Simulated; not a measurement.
# BeS: properties of a relaxed candidate, part 2 of 2

Aim: for this structure of BeS, get the carriers' masses and repeat the electronic structure at other levels of theory.

unnamed code; DFT PBE, scalar-relativistic, plane waves, PAW. The steps go on from the part before.

### 4 Level of theory: HSE06

input.yaml

```yaml
crystal:
  lattice:
    - [0.0, 2.438279356, 2.438279356]
    - [2.438279356, 0.0, 2.438279356]
    - [2.438279356, 2.438279356, 0.0]
  atoms:
    - { symbol: Be, position: [0.75, 0.75, 0.75] }
    - { symbol: S, position: [0.0, 0.0, 0.0] }
basis:
  ecutwfc: 420
kpoints:
  mp_grid: { grid: [6, 6, 6] }
  band_path:
    path:
      - [[0.0, 0.0, 0.0], [-0.5, -0.5, 0.0], [-0.375, -0.375, 0.25]]
      - [[-0.375, 0.0, 0.375], [0.0, 0.0, 0.0], [0.0, 0.0, 0.5], [-0.5, -0.25, 0.25], [-0.5, -0.5, 0.0]]
    npoints: 4
hamiltonian:
  xc: hse06
scf:
  occupations: { method: gaussian, width: 0.02 }
output:
  forces: true
  stress: true
  eigenvalues: true
  populations: true
  dos: { projected: true, de: 0.02 }
  bader: false
  write_density: true
  write_potential: true
  elf: true
  volumetric_format: npy
```

Started as:

```bash
> dft run input.yaml --threads 1 --pin off --max-ram 2048MiB --backend cpu --events-out ev --progress --plain --runs-dir out
```

What it wrote:

```text
Warning: output.stress: scf.convergence.dr2_threshold = 1e-7 eV (the SCF's general default) is looser than the 2e-10 eV advised for a printed stress (1e-10 eV for each atom of the cell: 2). What an SCF threshold leaves in a stress goes as its square root, and in the free energy as the threshold itself, and one threshold admits the most on a small cell: of the crystals measured, under no hybrid functional and no lock of the moments, on runs that ended without the residual-converged pass, on stresses that held no estimate of that error, the worst erred by over 100 MPa in a component at 1e-7 eV an atom and by under 5 at 1e-10. Set scf.convergence.dr2_threshold to 2e-10 eV or tighter. The threshold is an SCF's pass mark: one that does not reach it within its budget of iterations ends unconverged, or closes short of it on a stop that the run arms, and scf.convergence.dr2_threshold's page says what that costs each kind of run
Warning: output.stress: scf.exx.energy_threshold = 1e-6 eV is looser than the 2e-8 eV advised for a stress under a hybrid functional (1e-8 eV for each atom of the cell: 2). Every SCF of the exchange loop can meet its threshold on dr2 while the loop round them stops early: no threshold on dr2 bounds what that leaves in the stress. Set scf.exx.energy_threshold to 2e-8 eV or tighter. The threshold is the loop's pass mark: a loop that does not reach it within its budget of cycles ends unconverged, and scf.exx.energy_threshold's page has the law
Warning: RAYON_NUM_THREADS=1 ignored (pool sized by the plan → 1); use --threads N
Engine: dft, aarch64-unknown-linux-gnu
Pseudopotentials: kind: paw
Pseudopotential: Be, paw, valence charge 2, recommended cutoff 420 eV (normal), Be.paw
Pseudopotential: S, paw, valence charge 6, recommended cutoff 420 eV (normal), S.paw
Functional definition: HSE06
  parameter a = 0.25
  parameter omega = 0.11/bohr
  exchange = pbe_x - a*pbe_x_sr(omega) + a*exact_x_sr(omega)
  correlation = pbe_c
Crystal: 2 atoms, lattice volume = 28.992 Å³
Basis set: ecut = 420 eV, 537 PW (Γ), exchange–correlation on 48×48×48 points (8 copies of the dense FFT grid, shifted against one another)
Bands: 8, of which v1, the nominal top of the filled ones, is band 4 counted from 1 (3 counted from 0)
Symmetry: 24 space group operations
Space group: F-43m (ITA 216), of the structure as read, at distance tolerance 3.1e-5 Å
k-points: 16 of 216 (time reversal used)
Non-local potential: Be, projectors of the file, l = 0: 2, l = 1: 2, l = 2: 1
Non-local potential: S, projectors of the file, l = 0: 2, l = 1: 2, l = 2: 2
PAW form: soft (Blöchl's): semilocal exchange-correlation on the pseudo side does not see the compensation charge
PAW frozen core: Be, regenerated for the run's functional, and the local potential with it (the file was generated under x = pbe(κ = 0.804, μ = 0.2195149727645171), c = pbe(β = 0.06672455060314922))
PAW frozen core: S, regenerated for the run's functional, and the local potential with it (the file was generated under x = pbe(κ = 0.804, μ = 0.2195149727645171), c = pbe(β = 0.06672455060314922))
PAW one-centre angular grid: Be, 110 points (default); XC on 64 Gauss nodes
PAW one-centre angular grid: S, 110 points (default); XC on 64 Gauss nodes
Initial density: superposition of atomic densities (neutral atoms: chi_scale 0, normalization atom), corrected by the library's trained network
Initial wavefunctions: pseudopotential atomic-orbital guess
Functional: x = pbe(κ = 0.804, μ = 0.2195149727645171), c = pbe(β = 0.06672455060314922), warm-up for x = pbe(κ = 0.804, μ = 0.2195149727645171) + 0.25 (exact − pbe) at short range (hse, ω = 0.20786987370883472 Å⁻¹), c = pbe(β = 0.06672455060314922); HSE06 as pw.x's `hse` composes it (authors' and Libxc's form: `xc: wpbeh`)
SCF iter   1: F=—  HF=-996.959323 eV  |F-HF|=—  |Δ(HF+E_count)|=         —  Δρ=9.14e-4  dr2=2.38e-4  ethr=1.77e-3  ⟨swp⟩=2.0  Hψ=969  notcnv=0
preconditioner: auto → none  [insulator: Δε(μ)=3.134 eV  Ē_g=12.691 eV  σ=0.020 eV  W_gap=1.00  n_scr=0 (ndim 8)  ℏωp=19.5 eV  f_vac=0.000  D(μ)=0.00/eV (n_scr^D=0)]
iter 2 solved again at ethr=2.50e-7 eV; its pass at ethr=2.98e-6 eV (dr2=2.00e-5 eV) is discarded
SCF iter   2: F=-996.958965 eV  HF=-996.958906 eV  |F-HF|=5.83e-5  |Δ(HF+E_count)|=   4.16e-4  Δρ=3.19e-4  dr2=2.05e-5  ethr=2.50e-7  ⟨swp⟩=2.2  Hψ=488  notcnv=0  defer=1
SCF 1 stopped early in 2 iterations: F = -996.958965 eV  dr2 = 2.05e-5
Initial density: handed on by an earlier stage of this run
Initial wavefunctions: those handed on with the density
Functional: x = pbe(κ = 0.804, μ = 0.2195149727645171) + 0.25 (exact − pbe) at short range (hse, ω = 0.20786987370883472 Å⁻¹), c = pbe(β = 0.06672455060314922); HSE06 as pw.x's `hse` composes it (authors' and Libxc's form: `xc: wpbeh`)
Exchange kernel: α = 0.2500, screened, ω = 0.2079 Å⁻¹, Wigner–Seitz truncation, v(0) = 1044.9297 eV·Å³, q-mesh 6×6×6, nearest image of the exchange supercell L = 20.69 Å, pair-density grid 15×15×15, without the augmentation charges, whose exchange is taken in its separable form by FFT convolution over the k-point mesh (sized by the pseudopotential files, 20×20×20 at the most), smooth part of the exact exchange by density-matrix convolution
Frozen-core exchange: fock
SCF iter   1: F=—  HF=-997.769076 eV  |F-HF|=—  |Δ(HF+E_count)|=         —  Δρ=3.44e-3  dr2=2.66e-3  ethr=2.56e-6  ⟨swp⟩=6.6  Hψ=635  notcnv=0
preconditioner: auto → none  [insulator: Δε(μ)=4.062 eV  Ē_g=14.474 eV  σ=0.020 eV  W_gap=1.00  n_scr=0 (ndim 8)  ℏωp=19.5 eV  f_vac=0.000  D(μ)=0.00/eV (n_scr^D=0)]
SCF iter   2: F=—  HF=-997.768156 eV  |F-HF|=—  |Δ(HF+E_count)|=   9.20e-4  Δρ=1.57e-3  dr2=5.47e-4  ethr=2.56e-6  ⟨swp⟩=3.0  Hψ=319  notcnv=0
SCF iter   3: F=—  HF=-997.769577 eV  |F-HF|=—  |Δ(HF+E_count)|=   1.42e-3  Δρ=4.96e-4  dr2=7.02e-5  ethr=2.56e-6  ⟨swp⟩=3.1  Hψ=273  notcnv=0
SCF iter   4: F=—  HF=-997.769557 eV  |F-HF|=—  |Δ(HF+E_count)|=   2.07e-5  Δρ=7.14e-5  dr2=2.99e-6  ethr=8.14e-7  ⟨swp⟩=2.5  Hψ=211  notcnv=0
SCF iter   5: F=-997.769572 eV  HF=-997.769571 eV  |F-HF|=3.47e-7  |Δ(HF+E_count)|=   1.46e-5  Δρ=6.02e-5  dr2=8.70e-7  ethr=1.61e-8  ⟨swp⟩=3.8  Hψ=323  notcnv=0
SCF 2 stopped early in 5 iterations: F = -997.769572 eV  dr2 = 8.70e-7
hybrid outer 1: dexx = +1.609e-3 eV, tail = 2.97e-6 eV
Exchange kernel: α = 0.2500, screened, ω = 0.2079 Å⁻¹, Wigner–Seitz truncation, v(0) = 1044.9297 eV·Å³, q-mesh 6×6×6, nearest image of the exchange supercell L = 20.69 Å, pair-density grid 15×15×15, without the augmentation charges, whose exchange is taken in its separable form by FFT convolution over the k-point mesh (sized by the pseudopotential files, 20×20×20 at the most), smooth part of the exact exchange by density-matrix convolution
Frozen-core exchange: fock
SCF iter   1: F=—  HF=-997.769569 eV  |F-HF|=—  |Δ(HF+E_count)|=         —  Δρ=2.77e-5  dr2=2.36e-7  ethr=1.86e-7  ⟨swp⟩=4.2  Hψ=330  notcnv=0
preconditioner: auto → none  [insulator: Δε(μ)=4.096 eV  Ē_g=14.478 eV  σ=0.020 eV  W_gap=1.00  n_scr=0 (ndim 8)  ℏωp=19.5 eV  f_vac=0.000  D(μ)=0.00/eV (n_scr^D=0)]
SCF iter   2: F=-997.769569 eV  HF=-997.769569 eV  |F-HF|=1.49e-9  |Δ(HF+E_count)|=   8.34e-8  Δρ=7.40e-6  dr2=5.31e-9  ethr=2.53e-9  ⟨swp⟩=2.6  Hψ=208  notcnv=0
SCF 3 converged in 2 iterations: F = -997.769569 eV  dr2 = 5.31e-9
  Residual-converged pass: ⟨swp⟩=3.4  Hψ=269  notcnv=0  max |occ|·‖R‖ = 2.3e-6 eV (tolerance 2.4e-6 eV)  dr2=5.03e-9  dr2_onsite=5.13e-11  max |Δocc| = 0.0e0
hybrid outer 2: dexx = +1.607e-8 eV, tail = 1.10e-8 eV, Δε = 1.06e-3 eV (about 1.01e-4 eV left of the loop's levels)
NSCF: frozen V_eff on 26 k-points
hybrid SCF converged: 2 outer / 7 inner (+2 warm-up), last move |dexx| = 1.61e-8 eV, tail = 1.10e-8 eV
Stability not checked: this state was not tested for a lower state beside it, because the functional holds exact exchange (a hybrid, or Hartree-Fock), whose exchange loop this test does not read (fock_operator; see scf.lower_state_search)
Free energy (F): -997.769569 eV
Frozen-core exchange: fock
Harris-Foulkes:  -997.769569 eV  (|F-HF|=1.49e-9)
Internal energy: -997.769569 eV  (E = F + TS)
E sigma→0 (E₀):  -997.769569 eV
Fermi energy:    6.553030 eV
--- Per-component energies (eV) ---
  E_band       = -8.676664
  E_kinetic    = 127.592090
  E_local      = -117.039870  (includes V_loc(G=0)·N_el)
  E_nonlocal   = 32.455504
  E_hartree    = 36.232833
  E_xc         = -94.540089
  E_vxc        = -87.691390  (∫ρ·V_xc dr)
  E_exx        = -14.232801  (= α·E_x^exact, valence–valence)
  E_paw        = -668.953257  (= ΣΔE_a)
  E_vpaw       = -7.993016  (= ΣTr[D̂ρ^β])
  E_aug_tail   = 0.000001  (compensation charges beyond the density's cutoff)
  E_ewald      = -299.182062
  E_core_change = -0.101916  (= ΣΔE_core)
  E_smearing   = -0.000000  (= −TS)
  E_closure    = -0.000003  (closes the sum)
  Σ components = -997.769569   (vs F -997.769569, Δ=1.14e-13)
--- Forces (eV/Å), atoms counted from 1 ---
  atom   1  Be     0.00000000    -0.00000000     0.00000000
  atom   2  S      0.00000000    -0.00000000     0.00000000
  max |Σ_I F_I| component: 3.38e-16 eV/Å
--- Stress (GPa, compression-positive) ---
       -1.379545       0.000000      -0.000000
       -0.000000      -1.379545       0.000000
       -0.000000       0.000000      -1.379545
  P = ⅓ Tr σ = -1.3795 GPa (-13.795 kbar)
--- Band table (eV; the first three rows and the last of 16) ---
  k-point 0: bands = ["-10.4586", "4.5051", "4.5051", "4.5051", "11.3811", "11.3811", "11.3811", "11.4281"]
  k-point 1: bands = ["-10.1238", "2.5050", "4.1667", "4.1667", "11.2107", "11.9694", "11.9694", "13.5539"]
  k-point 2: bands = ["-9.2900", "-0.3984", "3.6291", "3.6291", "11.1070", "12.3952", "12.3952", "16.1977"]
  k-point 15: bands = ["-8.0999", "-0.4837", "0.8563", "1.1436", "10.7028", "12.3254", "15.8909", "16.3713"]
--- Löwdin populations: 2 sites ---
  site symbol       q [e]
     0     Be      0.5934
     1      S      7.1064
  spilling = 0.037522 (of n_electrons = 8.000000)
```

Run time: 78 s. Hardware: 1 thread of Arm Neoverse V2, shared host; peak memory 0.65 GiB.

Site by site:

```tsv
atom	Löwdin electrons
Be1	0.59
S2	7.11
```

The Löwdin counts miss 0.30 of the 8 electrons, which the atomic orbitals do not span, so they are no charges.

From bands.tsv, the levels nearest the gap at the path's corners, in eV from the valence-band top:

```
point  band 2  band 3  band 4  band 5  band 6  band 7  band 8
    Γ    0.00    0.00    0.00    6.88    6.88    6.88    6.92
    X   -5.45   -2.82   -2.82    4.10    5.98   14.36   14.36
    U   -4.95   -4.35   -2.33    5.40    8.70   12.00   12.79
    K   -4.95   -4.35   -2.33    5.40    8.70   12.00   12.79
    Γ    0.00    0.00    0.00    6.88    6.88    6.88    6.92
    L   -6.24   -1.10   -1.10    6.55    7.77    7.77   12.48
    W   -4.64   -4.11   -3.52    7.55    9.31    9.75   10.17
    X   -5.45   -2.82   -2.82    4.10    5.98   14.36   14.36
```

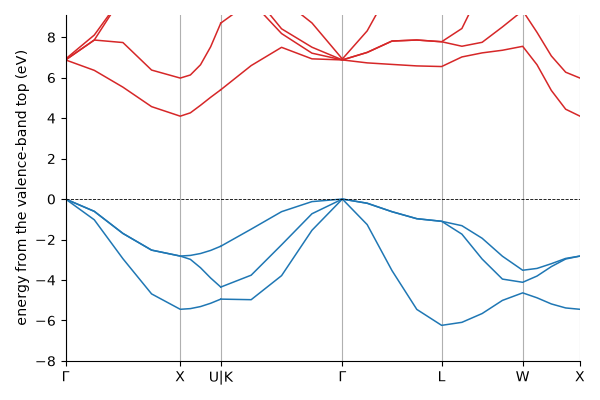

Bands along the path; filled bands blue, empty bands red. Deeper bands lie below the window drawn.

States per cell in windows of 1 eV, from dos.tsv and pdos.tsv (zero at the valence-band top):

```csv
from,to,total,Be 2s,S 3p
-6,-5,1.06,0.16,0.86
-5,-4,0.64,0.07,0.51
-4,-3,1.00,0.05,0.88
-3,-2,1.50,0.03,1.37
-2,-1,1.43,0.01,1.32
-1,0,0.36,0.00,0.34
0,1,0.00,0.00,0.00
1,2,0.00,0.00,0.00
2,3,0.00,0.00,0.00
3,4,0.00,0.00,0.00
4,5,0.06,0.00,0.00
5,6,0.33,0.01,0.01
```

The solved bands begin to run out at 6.9 eV, so nothing above is shown.

A further 2 or so states lie below the table's range.

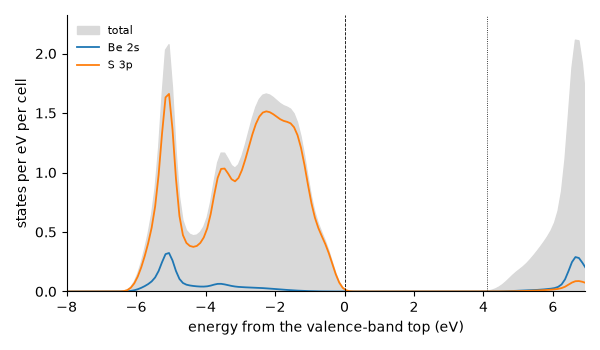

Total and projected density of states, smoothed over about 0.40 eV. The dotted line marks the lowest empty level found on the path.

The maps below are laid out on this run's own conventional cell (a, b, c = 4.877, 4.877, 4.877 Å).

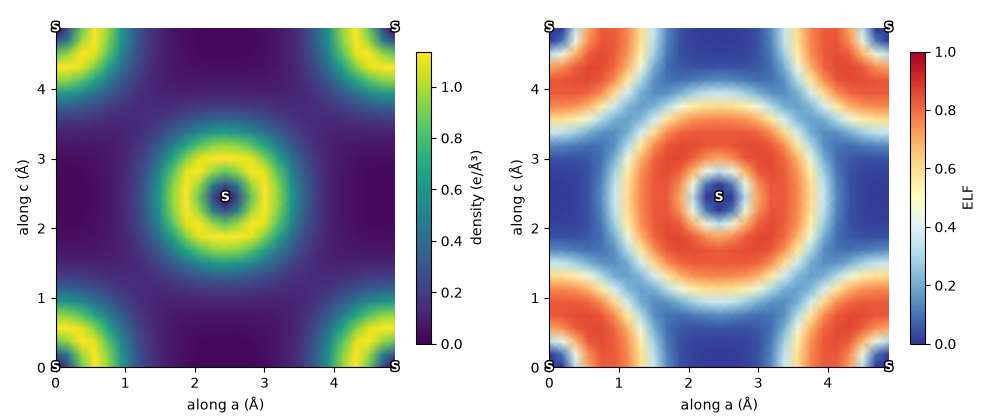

Density (left) and ELF (right) in a lattice plane of the grid's cell (edges 4.88 and 4.88 Å, at 0.000 of the third edge), which holds S. Only atoms in the plane are labelled. Both are smooth fields of the valence electrons: close to the nuclei they are not physical.

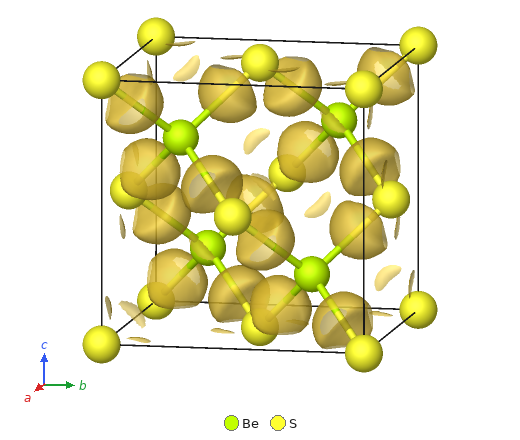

Surface of ELF = 0.85, drawn in one cell.

Maxima of ELF outside the ion cores: 0.95 on the S–Be line, 1.0 Å from S.

### 5 Changed: pseudopotentials.kind nc, occupations.method methfessel_paxton, occupations.width 0.01, ecutwfc left out

input.yaml

```yaml
crystal:
  lattice:
    - [0.0, 2.438279356, 2.438279356]
    - [2.438279356, 0.0, 2.438279356]
    - [2.438279356, 2.438279356, 0.0]
  atoms:
    - { symbol: Be, position: [0.75, 0.75, 0.75] }
    - { symbol: S, position: [0.0, 0.0, 0.0] }
kpoints:
  mp_grid: { grid: [6, 6, 6] }
hamiltonian:
  xc: hse06
  pseudopotentials: { kind: nc }
scf:
  occupations: { method: methfessel_paxton, width: 0.01 }
output:
  forces: true
  eigenvalues: true
  stress: true
```

Started as:

```bash
> dft run input.yaml --threads 1 --pin off --max-ram 2048MiB --backend cpu --events-out ev --progress --plain --runs-dir out
```

What it wrote, cut to the lines that bear on the results:

```text
Warning: output.stress: scf.convergence.dr2_threshold = 1e-7 eV (the SCF's general default) is looser than the 2e-10 eV advised for a printed stress (1e-10 eV for each atom of the cell: 2). What an SCF threshold leaves in a stress goes as its square root, and in the free energy as the [...]
Warning: output.stress: scf.exx.energy_threshold = 1e-6 eV is looser than the 2e-8 eV advised for a stress under a hybrid functional (1e-8 eV for each atom of the cell: 2). Every SCF of the exchange loop can meet its threshold on dr2 while the loop round them stops early: no threshold on [...]
Warning: RAYON_NUM_THREADS=1 ignored (pool sized by the plan → 1); use --threads N
[...]
Pseudopotentials: kind: nc
Pseudopotential: Be, nc, valence charge 4, recommended cutoff 1800 eV (normal), Be.nc.paw
Pseudopotential: S, nc, valence charge 6, recommended cutoff 770 eV (normal), S.nc.paw (PseudoDojo's, or run here from an input of PseudoDojo's: the run reads no file of this project's for it)
[... 1 set-up line as earlier in the session ...]
[...]
Crystal: 2 atoms, lattice volume = 28.992 Å³
[...]
hybrid outer 2: dexx = +4.540e-9 eV, tail = 2.68e-9 eV, Δε = 6.07e-4 eV (about 6.74e-5 eV left of the loop's levels)
hybrid SCF converged: 2 outer / 8 inner (+3 warm-up), last move |dexx| = 4.54e-9 eV, tail = 2.68e-9 eV
Stability not checked: this state was not tested for a lower state beside it, because the functional holds exact exchange (a hybrid, or Hartree-Fock), whose exchange loop this test does not read (fock_operator; see scf.lower_state_search)
Free energy (F): -688.495470 eV
Frozen-core exchange: scaled_semilocal
[...]
E sigma→0 (E₀):  -688.495470 eV
Fermi energy:    6.730134 eV
Step filling:    the computed levels leave a gap of 4.1059 eV = 410.6 smearing widths at the electron count; against every level under it full and every level over it empty, smearing changes F+E_penalty+E_count by +0.00e0 meV and its σ→0 estimate by +0.00e0 meV
[...]
--- Forces (eV/Å), atoms counted from 1 ---
  atom   1  Be     0.00000000    -0.00000000    -0.00000000
  atom   2  S      0.00000000    -0.00000000    -0.00000000
[...]
--- Stress (GPa, compression-positive) ---
       -1.136206      -0.000000      -0.000000
        0.000000      -1.136206       0.000000
       -0.000000       0.000000      -1.136206
  P = ⅓ Tr σ = -1.1362 GPa (-11.362 kbar)
--- Band table (eV; the first three rows and the last of 16) ---
  k-point 0: bands = ["-98.6868", "-10.2476", "4.6772", "4.6772", "4.6772", "11.5589", "11.5589", "11.5589", "11.6648"]
[...]
```

Wall time 4 min (1 thread of Arm Neoverse V2, shared host); peak memory 0.8 GiB.

```tsv
run	ending	energy change	pressure (GPa)	gap (eV)	force (eV/Å)	cycles	time
step 4	converged	-	-1.4	4.10	0.00	-	78 s
variant	converged	not comparable	-1.1	4.11	0.00	11	4 min
```

Total energies don't compare across a change of potentials; pressure, gap, moments and forces, where computed, barely move.

### 6 The levels side by side

```tsv
level	gap (eV)	gap less that of HSE06 (eV)	pressure (GPa)	CPU time	against the first
PBE	3.15	-0.95	0.0	16 s	× 1
HSE06	4.10	+0.00	-1.4	78 s	× 4.9
```

All at the geometry relaxed with the first. Hybrids ran on coarser meshes and shorter paths, so their times and gaps are not like for like.

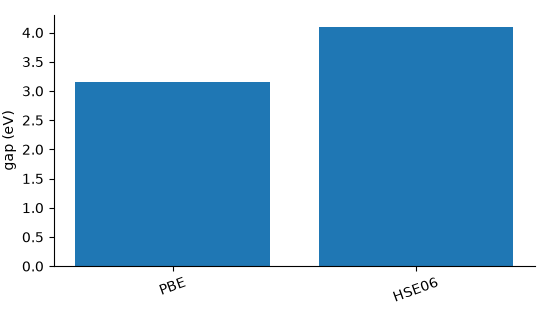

The gap at each level.

### 7 What came out

The summary covers parts 1 to 2.

| quantity | value |
| --- | --- |
| gap over the zone | 3.15 eV, indirect |
| valence top, conduction bottom (fractional k) | (0.000, 0.000, 0.000), (0.000, 0.500, 0.500) |
| hole masses | 0.20 to 4.33 m0 along the directions sampled |
| electron masses | 0.29 to 0.84 m0 along the directions sampled |
| gap (HSE06) | 4.10 eV, indirect on the path |

Electron masses come out at 0.29 to 0.84 and hole masses at 0.20 to 4.33 m0. These cover the sampled directions only. The gap runs from 3.15 eV with PBE to 4.10 eV with HSE06. Exact exchange in HSE06 widens it by 0.95 eV. At this fixed cell HSE06 gives -1.4 GPa, so it would relax to a smaller volume. HSE06 cost 4.9 times the CPU time of PBE on a shared host.
